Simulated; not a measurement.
# Stack of 1T-NiS2 under 2H-WSTe, shifted by two thirds of the diagonal in a perpendicular field

Wanted: the out-of-plane response of the stack of 1T-NiS2 under 2H-WSTe, shifted by two thirds of the diagonal. A positive field points along +c.

Calculated with an electronic-structure code; plane-wave DFT, PBE-D3(BJ), built-in PAW.

### 1. The starting structure

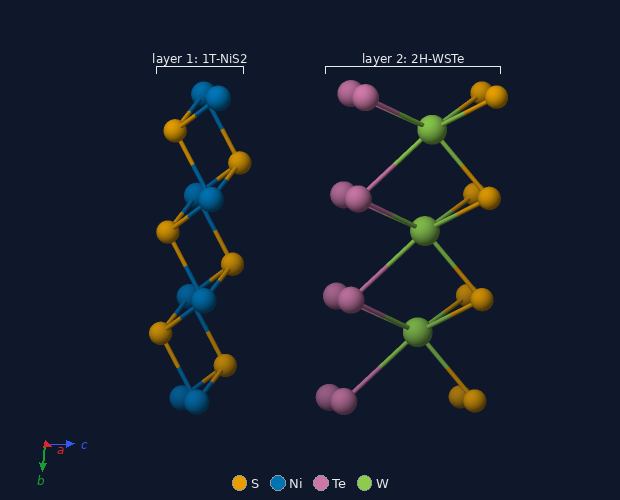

The cell as given, from the side, with the c axis across the page (sulfur orange, nickel blue, tellurium pink, tungsten green). 1×3×1 cells are drawn. Bonds to atoms that aren't drawn are left out. Some periodic images of atoms are drawn too.

The cell holds 6 atoms: 3 S, 1 Ni, 1 Te and 1 W. Cell: a = 3.357 Å, b = 3.357 Å, c = 48.801 Å, α = 90.0°, β = 90.0°, γ = 120.0°. Regions: layer 1: 1T-NiS2, 3 atoms (2 S and 1 Ni); layer 2: 2H-WSTe, 3 atoms (1 Te, 1 W and 1 S). Vacuum lies along c.

### 2. Relaxation

The starting cell is a guess, so the in-plane lattice and the atoms are relaxed first, with the slab cut off from its images along the normal.

Input file input.yaml:

```yaml
crystal:
  lattice:
    - [3.3575, 0.0, 0.0]
    - [-1.67875, 2.9076802932, 0.0]
    - [0.0, 0.0, 48.8010629293]
  atoms:
    - { symbol: S, position: [0.6666666667, 0.3333333333, 0.4088025711] }
    - { symbol: Ni, position: [0.0, 0.0, 0.429677247] }
    - { symbol: S, position: [0.3333333333, 0.6666666667, 0.4505519228] }
    - { symbol: Te, position: [0.0, 0.0, 0.5150996972] }
    - { symbol: W, position: [0.6666666667, 0.3333333333, 0.5580522193] }
    - { symbol: S, position: [0.0, 0.0, 0.5911974289] }
  periodic: [true, true, false]
kpoints:
  mp_grid: { grid: [12, 12, 1] }
hamiltonian:
  xc: pbe
  dispersion: d3bj
scf:
  occupations: { method: fermi_dirac, width: 0.05 }
  convergence: { dr2_threshold: 1.0e-09 }
relax:
  f_tol: 0.004
  max_steps: 90
  cell: {}
output:
  write_potential: true
  write_density: true
  volumetric_format: npy
```

Run with:

```
> dft run input.yaml --threads 2 --pin off --max-ram 3072MiB --backend cpu --events-out ev --progress --plain --runs-dir out
```

Numbers of over 12 decimals in the logs are rounded to 6 here.

Log:

```text
Warning: relax.cell: scf.convergence.dr2_threshold = 1e-9 eV is looser than the 1.67949530487e-10 eV advised for a relaxation that steers and ends on the stress (1e-10 eV for each atom of the cell: 6, times the square of relax.cell.stress_2d_tol = 0.05 N/m over 18.9 Å (the atoms' height at the walk's start and 5 Å past either face), 2.645e-2 GPa, over a crystal's default 0.05). What an SCF threshold leaves in a stress goes as its square root, and in the free energy as the threshold itself, and one threshold admits the most on a small cell: [figures from the program's tests cut] Set scf.convergence.dr2_threshold to 1.67949530487e-10 eV or tighter. [rest of the remark cut]
Engine: dft, x86_64-unknown-linux-gnu
Pseudopotentials: kind: paw
Pseudopotential: S, paw, valence charge 6, recommended cutoff 420 eV (normal), S.paw
Pseudopotential: Ni, paw, valence charge 18, recommended cutoff 420 eV (normal), Ni.paw
Pseudopotential: Te, paw, valence charge 16, recommended cutoff 420 eV (normal), Te.paw
Pseudopotential: W, paw, valence charge 14, recommended cutoff 420 eV (normal), W.paw
Functional definition: PBE
  parameter kappa = 0.804
  parameter beta = 0.066725
  exchange = pbe_x(kappa = kappa, mu = beta*pi^2/3)
  correlation = pbe_c(beta = beta)
Crystal: 6 atoms, lattice volume = 476.422 Å³
Basis set: ecut = 420 eV, 9439 PW (Γ), exchange–correlation on 48×48×720 points (8 copies of the dense FFT grid, shifted against one another)
Bands: 40, of which v1, the nominal top of the filled ones, is band 33 counted from 1 (32 counted from 0)
Symmetry: 6 space group operations
Space group: P3m1 (ITA 156), of the structure as read, at distance tolerance 7.8e-5 Å
k-points: 19 of 144 (time reversal used)
Non-local potential: S, projectors of the file, l = 0: 2, l = 1: 2, l = 2: 2
Non-local potential: Ni, projectors of the file, l = 0: 3, l = 1: 2, l = 2: 3, l = 3: 1
Non-local potential: Te, projectors of the file, l = 0: 2, l = 1: 2, l = 2: 2, l = 3: 2
Non-local potential: W, projectors of the file, l = 0: 3, l = 1: 2, l = 2: 2, l = 3: 1
PAW form: soft (Blöchl's): semilocal exchange-correlation on the pseudo side does not see the compensation charge
PAW one-centre angular grid: S, 110 points (default); XC on 64 Gauss nodes
PAW one-centre angular grid: Ni, 590 points (default); XC on 64 Gauss nodes
PAW one-centre angular grid: Te, 590 points (default); XC on 64 Gauss nodes
PAW one-centre angular grid: W, 590 points (default); XC on 64 Gauss nodes
Initial density: superposition of atomic densities (neutral atoms: chi_scale 0, normalization atom), corrected by the library's trained network
Initial wavefunctions: pseudopotential atomic-orbital guess
Functional: x = pbe(κ = 0.804, μ = 0.219515), c = pbe(β = 0.066725)
SCF iter   1: F=—  HF=-25914.060713 eV  |F-HF|=—  |Δ(HF+E_count)|=         —  Δρ=4.37e-3  dr2=1.37e0  ethr=1.77e-3  ⟨swp⟩=19.4  Hψ=5760  notcnv=0
preconditioner: auto → LDOS  [insulator: Δε(μ)=0.505 eV  Ē_g=7.442 eV  σ=0.050 eV  W_gap=0.99  n_scr=30 (ndim 8)  ℏωp=10.8 eV  f_vac=0.744  D(μ)=0.05/eV (n_scr^D=2)  ε∞_Penn≈3.1  β→1.0]
SCF iter   2: F=—  HF=-25914.034533 eV  |F-HF|=—  |Δ(HF+E_count)|=   2.62e-2  Δρ=5.90e-3  dr2=1.53e0  ethr=1.77e-3  ⟨swp⟩=4.2  Hψ=1193  notcnv=0  defer=6
SCF iter   3: F=—  HF=-25913.977427 eV  |F-HF|=—  |Δ(HF+E_count)|=   5.71e-2  Δρ=1.47e-3  dr2=1.23e-1  ethr=1.77e-3  ⟨swp⟩=3.0  Hψ=1111  notcnv=0  defer=14
SCF iter   4: F=—  HF=-25913.970239 eV  |F-HF|=—  |Δ(HF+E_count)|=   7.19e-3  Δρ=1.74e-3  dr2=2.80e-2  ethr=1.86e-4  ⟨swp⟩=3.6  Hψ=1551  notcnv=0  defer=16
SCF iter   5: F=—  HF=-25913.966905 eV  |F-HF|=—  |Δ(HF+E_count)|=   3.33e-3  Δρ=5.68e-4  dr2=6.19e-3  ethr=4.25e-5  ⟨swp⟩=2.3  Hψ=1226  notcnv=0  defer=16
SCF iter   6: F=—  HF=-25913.966638 eV  |F-HF|=—  |Δ(HF+E_count)|=   2.67e-4  Δρ=2.74e-4  dr2=2.01e-3  ethr=9.38e-6  ⟨swp⟩=2.5  Hψ=1035  notcnv=0  defer=16
SCF iter   7: F=—  HF=-25913.966627 eV  |F-HF|=—  |Δ(HF+E_count)|=   1.11e-5  Δρ=1.51e-4  dr2=2.89e-4  ethr=3.05e-6  ⟨swp⟩=2.1  Hψ=1003  notcnv=0  defer=16
SCF iter   8: F=—  HF=-25913.966616 eV  |F-HF|=—  |Δ(HF+E_count)|=   1.12e-5  Δρ=5.72e-5  dr2=4.03e-5  ethr=4.38e-7  ⟨swp⟩=3.0  Hψ=1271  notcnv=0  defer=16
SCF iter   9: F=—  HF=-25913.966571 eV  |F-HF|=—  |Δ(HF+E_count)|=   4.52e-5  Δρ=2.48e-5  dr2=7.54e-6  ethr=6.11e-8  ⟨swp⟩=2.7  Hψ=1291  notcnv=0  defer=16
SCF iter  10: F=—  HF=-25913.966579 eV  |F-HF|=—  |Δ(HF+E_count)|=   8.33e-6  Δρ=6.40e-6  dr2=8.91e-7  ethr=1.14e-8  ⟨swp⟩=2.8  Hψ=1343  notcnv=0  defer=16
SCF iter  11: F=—  HF=-25913.966461 eV  |F-HF|=—  |Δ(HF+E_count)|=   1.18e-4  Δρ=5.53e-6  dr2=4.15e-7  ethr=1.35e-9  ⟨swp⟩=2.8  Hψ=1349  notcnv=0  defer=16
SCF iter  12: F=—  HF=-25913.966461 eV  |F-HF|=—  |Δ(HF+E_count)|=   1.17e-8  Δρ=2.46e-6  dr2=5.36e-8  ethr=6.29e-10  ⟨swp⟩=1.7  Hψ=975  notcnv=0  defer=16
SCF iter  13: F=—  HF=-25913.966461 eV  |F-HF|=—  |Δ(HF+E_count)|=   1.72e-8  Δρ=4.79e-7  dr2=3.91e-9  ethr=8.13e-11  ⟨swp⟩=2.8  Hψ=1253  notcnv=0  defer=16
SCF iter  14: F=—  HF=-25913.966461 eV  |F-HF|=—  |Δ(HF+E_count)|=   1.68e-9  Δρ=4.19e-7  dr2=1.47e-9  ethr=1.52e-12  ⟨swp⟩=12.9  Hψ=6632  notcnv=0
SCF iter  15: F=-25913.966461 eV  HF=-25913.966461 eV  |F-HF|=4.04e-10  |Δ(HF+E_count)|=   1.51e-9  Δρ=1.29e-7  dr2=7.86e-11  ethr=1.52e-12  ⟨swp⟩=10.8  Hψ=5334  notcnv=0
SCF 1 converged in 15 iterations: F = -25913.966461 eV  dr2 = 7.86e-11
  greatest PAW one-centre occupation: 1.000 electrons in one spin orbital (limit 2), on the Ni atom at site 1 (counted from 0), in its partial waves of l = 1
relax step   1: F+E_penalty+E_count = -25913.96646139 eV  Δ(F+E_penalty+E_count) = +0.000e0 eV  max|allowed force component| = 2.079e0 eV/Å  Δτ_max = 0.0000 Å  P = -1.701 N/m  Ω = 476.422 Å³  fix = [c, alpha, beta]  reactions: c +0.000 N/m  (15 SCF iters, accepted)
Crystal: 6 atoms, lattice volume = 471.890 Å³
Basis set: ecut = 420 eV, 9355 PW (Γ), exchange–correlation on 48×48×720 points (8 copies of the dense FFT grid, shifted against one another)
Initial density: handed on by an earlier stage of this run
Initial wavefunctions: those handed on with the density
iter 1 solved again at ethr=3.76e-4 eV; its pass at ethr=3.10e-3 eV (dr2=2.48e-1 eV) is discarded
SCF iter   1: F=—  HF=-25914.560798 eV  |F-HF|=—  |Δ(HF+E_count)|=         —  Δρ=6.19e-3  dr2=2.62e-1  ethr=3.76e-4  ⟨swp⟩=2.4  Hψ=5747  notcnv=0
preconditioner: auto → LDOS  [metal: Δε(μ)=0.112 eV  Ē_g=7.893 eV  σ=0.050 eV  W_gap=0.46  n_scr=30 (ndim 8)  ℏωp=10.8 eV  f_vac=0.746  D(μ)=0.76/eV (n_scr^D=8)  β→1.0]
[...]
SCF iter  11: F=—  HF=-25914.606288 eV  |F-HF|=—  |Δ(HF+E_count)|=   2.44e-8  Δρ=9.76e-7  dr2=5.20e-9  ethr=1.47e-11  ⟨swp⟩=3.4  Hψ=1696  notcnv=0  defer=15
SCF iter  12: F=-25914.606288 eV  HF=-25914.606288 eV  |F-HF|=1.64e-8  |Δ(HF+E_count)|=   5.55e-9  Δρ=2.42e-7  dr2=9.32e-10  ethr=1.52e-12  ⟨swp⟩=11.4  Hψ=7415  notcnv=0
SCF 3 converged in 12 iterations: F = -25914.606288 eV  dr2 = 9.32e-10
relax step   3: F+E_penalty+E_count = -25914.60628789 eV  Δ(F+E_penalty+E_count) = -8.884e-2 eV  max|allowed force component| = 1.945e-1 eV/Å  Δτ_max = 0.1936 Å  P = +1.865 N/m  Ω = 460.819 Å³  energy of the carried Pulay correction = +6.628e-4 eV  fix = [c, alpha, beta]  reactions: c +0.000 N/m  (12 SCF iters, accepted)
[...]
relax step   4: F+E_penalty+E_count = -25914.61840937 eV  Δ(F+E_penalty+E_count) = -1.212e-2 eV  max|allowed force component| = 3.715e-2 eV/Å  Δτ_max = 0.0700 Å  P = +0.094 N/m  Ω = 467.316 Å³  energy of the carried Pulay correction = +3.842e-4 eV  fix = [c, alpha, beta]  reactions: c +0.000 N/m  (11 SCF iters, accepted)
[...]
relax step   5: F+E_penalty+E_count = -25914.61901774 eV  Δ(F+E_penalty+E_count) = -6.084e-4 eV  max|allowed force component| = 3.288e-2 eV/Å  Δτ_max = 0.0153 Å  P = +0.099 N/m  Ω = 467.532 Å³  energy of the carried Pulay correction = +3.750e-4 eV  fix = [c, alpha, beta]  reactions: c +0.000 N/m  (10 SCF iters, accepted)
[...]
relax step   6: F+E_penalty+E_count = -25914.61926742 eV  Δ(F+E_penalty+E_count) = -2.497e-4 eV  max|allowed force component| = 1.119e-2 eV/Å  Δτ_max = 0.0183 Å  P = -0.006 N/m  Ω = 468.067 Å³  energy of the carried Pulay correction = +3.522e-4 eV  fix = [c, alpha, beta]  reactions: c -0.000 N/m  (10 SCF iters, accepted)
[...]
relax step   7: F+E_penalty+E_count = -25914.61927828 eV  Δ(F+E_penalty+E_count) = -1.086e-5 eV  max|allowed force component| = 3.361e-3 eV/Å  Δτ_max = 0.0017 Å  P = +0.000 N/m  Ω = 467.972 Å³  energy of the carried Pulay correction = +3.562e-4 eV  fix = [c, alpha, beta]  reactions: c +0.000 N/m  (8 SCF iters, accepted)
Initial wavefunctions: pseudopotential atomic-orbital guess (no wavefunctions were taken with the density)
iter 1 solved again at ethr=2.17e-7 eV; its pass at ethr=3.10e-3 eV (dr2=1.43e-4 eV) is discarded
SCF iter   1: F=—  HF=-25914.619064 eV  |F-HF|=—  |Δ(HF+E_count)|=         —  Δρ=1.11e-5  dr2=8.11e-8  ethr=2.17e-7  ⟨swp⟩=6.3  Hψ=9612  notcnv=0
eigensolver tolerance schedule: the retry pair's looser diagonalisation over-reported the residual by 1760.22 of it (diagonalisation noise at 0.14 of the residual, at the tolerance the schedule requests for it); recorded, not acted on — ethr = c·dr2/N_el stays at c = 1.0e-1
SCF iter   2: F=—  HF=-25914.618933 eV  |F-HF|=—  |Δ(HF+E_count)|=   1.30e-4  Δρ=2.48e-5  dr2=2.79e-6  ethr=1.23e-10  ⟨swp⟩=5.5  Hψ=2860  notcnv=0
SCF iter   3: F=—  HF=-25914.618933 eV  |F-HF|=—  |Δ(HF+E_count)|=   7.97e-7  Δρ=5.28e-6  dr2=1.43e-7  ethr=1.23e-10  ⟨swp⟩=3.1  Hψ=1605  notcnv=0
SCF iter   4: F=—  HF=-25914.618933 eV  |F-HF|=—  |Δ(HF+E_count)|=   5.93e-7  Δρ=4.33e-6  dr2=6.68e-8  ethr=1.23e-10  ⟨swp⟩=2.8  Hψ=1565  notcnv=0
SCF iter   5: F=—  HF=-25914.618933 eV  |F-HF|=—  |Δ(HF+E_count)|=   1.66e-8  Δρ=2.20e-6  dr2=2.08e-8  ethr=1.01e-10  ⟨swp⟩=1.7  Hψ=905  notcnv=0
SCF iter   6: F=-25914.618933 eV  HF=-25914.618933 eV  |F-HF|=9.08e-9  |Δ(HF+E_count)|=   9.37e-9  Δρ=3.02e-7  dr2=6.26e-10  ethr=1.52e-12  ⟨swp⟩=16.6  Hψ=7557  notcnv=0
SCF 8 converged in 6 iterations: F = -25914.618933 eV  dr2 = 6.26e-10
relax step   8: F+E_penalty+E_count = -25914.61893316 eV  Δ(F+E_penalty+E_count) = +3.451e-4 eV  max|allowed force component| = 3.360e-3 eV/Å  Δτ_max = 0.0000 Å  P = +0.001 N/m  Ω = 467.972 Å³  fix = [c, alpha, beta]  reactions: c +0.000 N/m  stress off target by 6.10e-4 N/m on what of the cell is left free  SCF on the basis re-selected at this cell (its energy is not comparable with the rows above)  (6 SCF iters)
basis re-selected at this cell: Δ(F+E_penalty+E_count) = +3.451e-4 eV, ΔP = +0.000 N/m vs the last step (what re-selecting the basis moved, of the pressure what is left beyond the Pulay correction that the steps carried, after the strain that the cell walked since its last selection, with what the two solves' SCF thresholds leave and, on support functions, any second-order correction that the steps lacked; it is no m [...]
WARN: The input density's exchange-correlation potential varies sharply where the density is thin. Do not read a vacuum level from v_tot or v_xc, or from such a field of the output density. On a cell that repeats whose density bears no net charge and no dipole along the vacuum's axis use v_es (v_loc + v_h of the components); under efield.dipole_correction with no amplitude use v_es + v_field, which holds any external [...]
SCF converged after 6 iterations
Free energy (F): -25914.618933 eV
Harris-Foulkes:  -25914.618933 eV  (|F-HF|=9.08e-9)
Internal energy: -25914.610284 eV  (E = F + TS)
E sigma→0 (E₀):  -25914.614608 eV
Entropy (-TS):   -0.008649 eV (-1.442 meV/atom)
Fermi energy:    -5.498140 eV
--- Per-component energies (eV) ---
  E_band       = -1915.402684
  E_kinetic    = 1234.827252
  E_local      = -368947.926755  (includes V_loc(G=0)·N_el)
  E_nonlocal   = 407.327651
  E_hartree    = 183572.084750
  E_xc         = -768.342374
  E_vxc        = -716.054680  (∫ρ·V_xc dr)
  E_paw        = -16651.532824  (= ΣΔE_a)
  E_vpaw       = -1037.747644  (= ΣTr[D̂ρ^β])
  E_aug_tail   = 0.000284  (compensation charges beyond the density's cutoff)
  E_ewald      = 175241.119785
  E_disp       = -2.168053  (pairwise vdW)
  E_smearing   = -0.008649  (= −TS)
  E_closure    = 0.000000  (closes the sum)
  Σ components = -25914.618933   (vs F -25914.618933, Δ=0.00e0)
--- Forces (eV/Å), atoms counted from 1 ---
  atom   1  S      0.00000000    -0.00000000    -0.00057443
  atom   2  Ni    -0.00000000    -0.00000000     0.00144916
  atom   3  S     -0.00000000    -0.00000000    -0.00088523
  atom   4  Te    -0.00000000    -0.00000000    -0.00137370
  atom   5  W      0.00000000     0.00000000     0.00336052
  atom   6  S      0.00000000    -0.00000000    -0.00197584
  max |Σ_I F_I| component: 4.73e-7 eV/Å
--- 2D stress c σ (N/m, compression-positive) ---
        0.000610       0.000000       0.000000
        0.000000       0.000610       0.000000
        0.000000       0.000000       0.000000
  P = ½ c Tr σ = 0.0006 N/m
--- Band table (eV; the first three rows and the last of 19) ---
  k-point 0: bands = [... 29 lower, -6.2225, -5.9867, -5.9867, -5.4806, -4.0889, -4.0889, -2.7924, -2.7924, ... 3 higher]
  k-point 1: bands = [... 29 lower, -6.3353, -6.0656, -5.9814, -5.5363, -4.4588, -4.1498, -2.9110, -2.7197, ... 3 higher]
  k-point 2: bands = [... 29 lower, -6.6412, -6.3179, -5.9854, -5.8217, -5.1062, -4.2557, -3.3098, -2.8270, ... 3 higher]
  k-point 18: bands = [... 29 lower, -7.6379, -7.4361, -7.3598, -5.8304, -5.2069, -5.1120, -4.1396, -2.9277, ... 3 higher]
  the weakly bound empty levels are not read free of the cell's end (no_gap_told)
--- Relaxed structure (7 steps of the walk, 7 accepted, 1 SCFs on fresh bases) ---
  F+E_penalty+E_count = -25914.61893316 eV   max|allowed force component| = 3.360e-3 eV/Å   (the final SCF, on the basis selected at the relaxed cell)
  cell:  # Å, volume = 467.9719 Å³
    - [3.327591, 0.0, 0]
    - [-1.663795, 2.881778, 0]
    - [0, 0, 48.8010629293]
  atoms:
    - { symbol: S, position: [0.666667, 0.333333, 0.407479] }
    - { symbol: Ni, position: [-1.8503717079239368e-17, -1.2335811384543335e-17, 0.431608] }
    - { symbol: S, position: [0.333333, 0.666667, 0.455664] }
    - { symbol: Te, position: [-1.85037170792401e-17, -1.2335811384544484e-17, 0.516459] }
    - { symbol: W, position: [0.666667, 0.333333, 0.555891] }
    - { symbol: S, position: [-1.8503717079240105e-17, -1.2335811384544495e-17, 0.586281] }
```

The job ended after 6.9 min (2 threads of Intel Xeon at 2.50GHz (Skylake/Cascade Lake), shared host; peak memory 0.88 GiB).

This run has no spin polarisation, although Ni can carry a moment.

Relaxation path:

| step | energy less that of the first step (eV) | largest force component (eV/Å) | volume (Å³) |
| --- | --- | --- | --- |
| 1 | 0.0000 | 2.0789 | 476.42 |
| 2 | -0.5510 | 0.9266 | 471.89 |
| 3 | -0.6398 | 0.1945 | 460.82 |
| 4 | -0.6519 | 0.0372 | 467.32 |
| 5 | -0.6526 | 0.0329 | 467.53 |
| 6 | -0.6528 | 0.0112 | 468.07 |
| 7 | -0.6528 | 0.0034 | 467.97 |
| 8* | -0.6525 | 0.0034 | 467.97 |

Relaxation steps marked * repeat the geometry before them on a plane-wave basis chosen anew for their cell, so energy and pressure can jump there.

The run keeps the 6 symmetry operations that it works with, so distortions that break them were not tested.

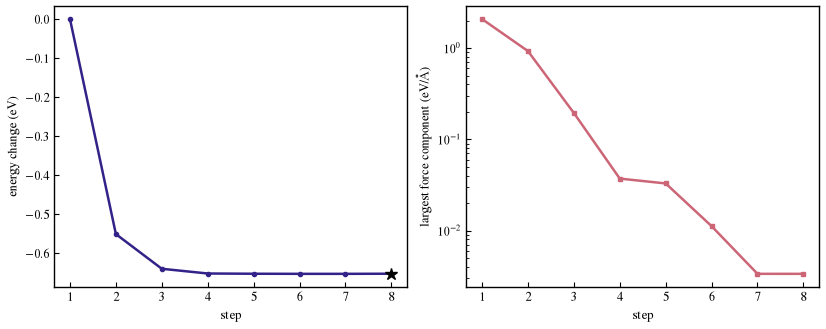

Energy and largest force along the relaxation. Stars mark steps on a basis chosen anew.

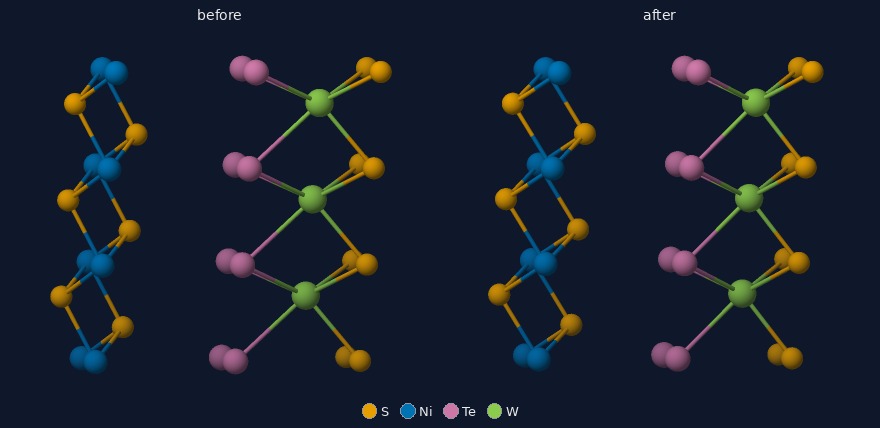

Before and after, at one scale. Bonds to atoms that aren't drawn are left out.

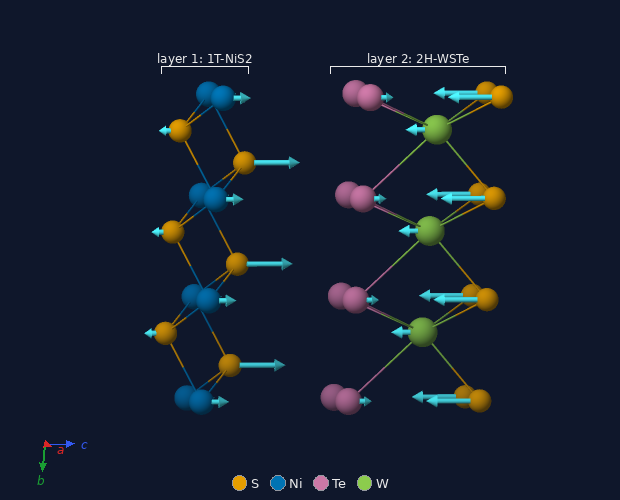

Displacements in the relaxation, exaggerated, measured against the changing cell; the longest in the cell stands for 0.25 Å. Bonds to atoms that aren't drawn are left out. 1×3×1 cells are drawn. Some periodic images of atoms are drawn too.

| cell as run | before | after | change |
| --- | --- | --- | --- |
| a (Å) | 3.357 | 3.328 | -0.9 % |
| b (Å) | 3.357 | 3.328 | -0.9 % |

The atoms that moved most (Å, along periodic axes as changes of fractional coordinates times the final cell, across vacuum about the mean position):

| atom | dx | dy | dz | length |
| --- | --- | --- | --- | --- |
| S3 | 0.000 | 0.000 | 0.249 | 0.249 |
| S6 | 0.000 | 0.000 | -0.240 | 0.240 |
| W5 | 0.000 | 0.000 | -0.105 | 0.105 |
| Ni2 | 0.000 | 0.000 | 0.094 | 0.094 |
| Te4 | 0.000 | 0.000 | 0.066 | 0.066 |
| S1 | 0.000 | 0.000 | -0.065 | 0.065 |

Final coordinates:

```xyz
6
Lattice="3.3276 0.0000 0.0000 -1.6638 2.8818 0.0000 0.0000 0.0000 48.8011" Properties=species:S:1:pos:R:3
S     1.6638    0.9606   19.8854
Ni    0.0000    0.0000   21.0629
S     0.0000    1.9212   22.2369
Te    0.0000    0.0000   25.2037
W     1.6638    0.9606   27.1280
S     0.0000    0.0000   28.6111
```

This step gave:

```yaml
energy_at_zero_smearing: -25914.6146 eV
```

The lattice constant a goes from 3.357 to 3.328 Å.

(Continued in part 2 of 2.)

[Logs are printed without paths, hosts, clocks, repeated set-up lines and the standing remarks that a program may print on its own settings, such as how far it seeks lower states.]

[Hosts, paths, dates, database ids (printed as entryN), source tags and the programs' standing remarks are cut or masked in the printed files.]

[Maps of the electrostatic potential energy from the program leave out the sawtooth potential of an applied field or a dipole correction, so their vacuum need not be flat; planar profiles and work functions include it.]
